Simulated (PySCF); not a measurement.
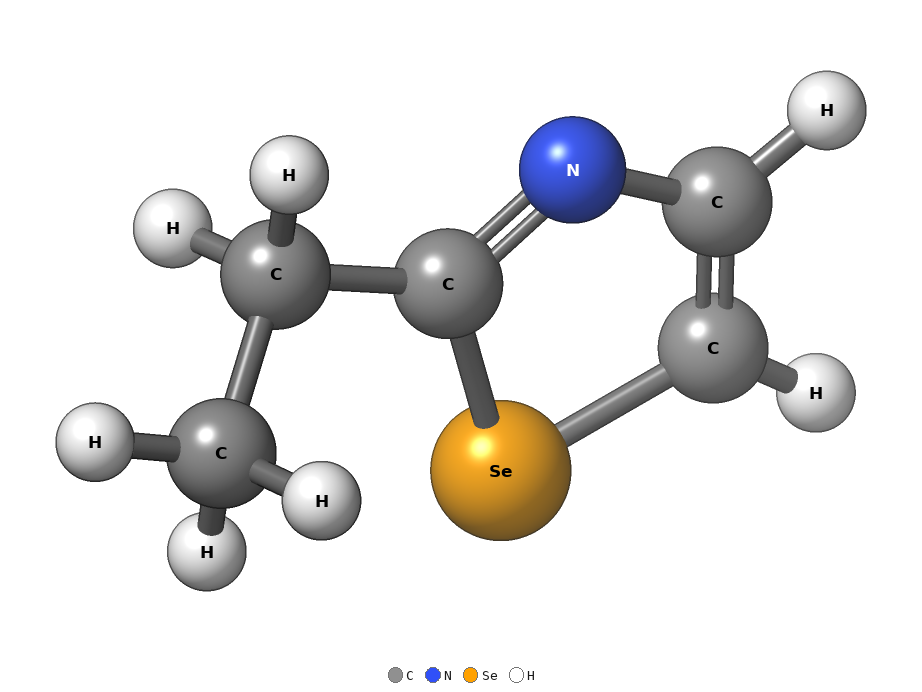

A ball-and-stick model of a molecule. Multiple sticks mark multiple bonds (one Kekulé form).

The geometry was computed by an optimisation with GFN2-xTB. No frequency run is at hand to confirm it as a minimum.

What does the picture show?

Formula C5H7NSe. As SMILES it reads `CCc1ncc[se]1`. Independent rings (smallest set): 1 of 5 members, 1 of them aromatic. This geometry has C1 symmetry. Coordination: 2 C tetrahedral; 3 C trigonal planar; 1 N bent; 1 Se bent.

Cost: the PBE0/pcSseg-1 NMR shielding run behind this (14 atoms in its input) needed 47 s of wall time on one thread of Intel Xeon at 2.7 GHz, with a peak memory of 0.75 GiB. The host was shared with other jobs.
